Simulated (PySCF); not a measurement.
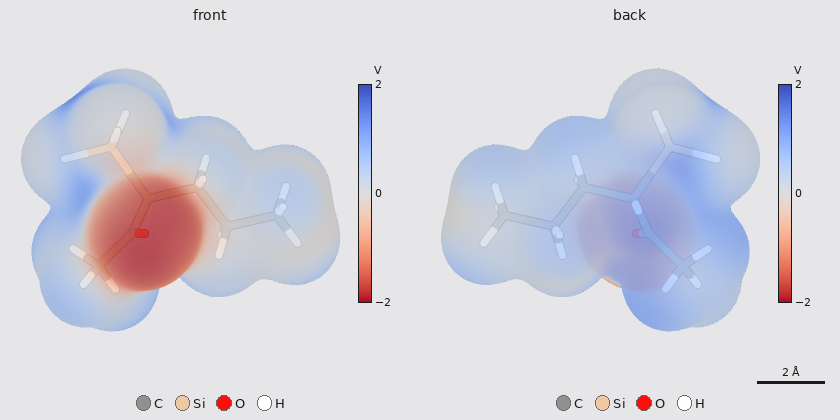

The picture shows: C6H14OSi (SMILES CCC[C@H]([SiH3])C(C)=O). The electrostatic potential painted on the density surface at 0.002 e/bohr³, seen from the front and from behind; the colour scale runs from red (negative) to blue (positive).

Geometry: GFN2-xTB.

Level of theory: PySCF, PBE0/pcSseg-1, SCF density, gas phase, non-relativistic.

```xyz
22

C     3.1197   -0.4578   -0.1713
C     1.6571   -0.3727   -0.5878
C     0.8254    0.4125    0.4254
C    -0.6427    0.4939    0.0052
Si   -1.6161    1.6679    1.1746
C    -1.3179   -0.8376    0.0988
C    -2.3443   -1.1103   -0.9761
O    -1.0894   -1.6291    0.9842
H     3.2087   -0.9539    0.7923
H     3.5519    0.5374   -0.0872
H     3.6936   -1.0223   -0.9026
H     1.2480   -1.3814   -0.6784
H     1.5845    0.1073   -1.5678
H     1.2419    1.4175    0.5306
H     0.8848   -0.0836    1.3956
H    -0.7133    0.8710   -1.0187
H    -0.9821    2.9845    1.0823
H    -1.5624    1.1557    2.5388
H    -3.0023    1.7512    0.7066
H    -2.9870   -0.2445   -1.1149
H    -2.9405   -1.9811   -0.7153
H    -1.8283   -1.3053   -1.9151
```

Question: Describe the electrostatic potential map.

Answer: The most negative region (about −1.8 V) lies over O8, the most positive (about +1.1 V) over Si5. O8 is a likely acceptor of a hydrogen bond.

Question: What dipole moment does the calculation give?

Answer: Its dipole moment is 2.67 D.

Timing: the PBE0/pcSseg-1 NMR shielding run behind this (22 atoms in its input) needed 96 s on one thread of Arm Neoverse N1, with a peak memory of 0.91 GiB. The host was shared with other jobs, which can slow a run.
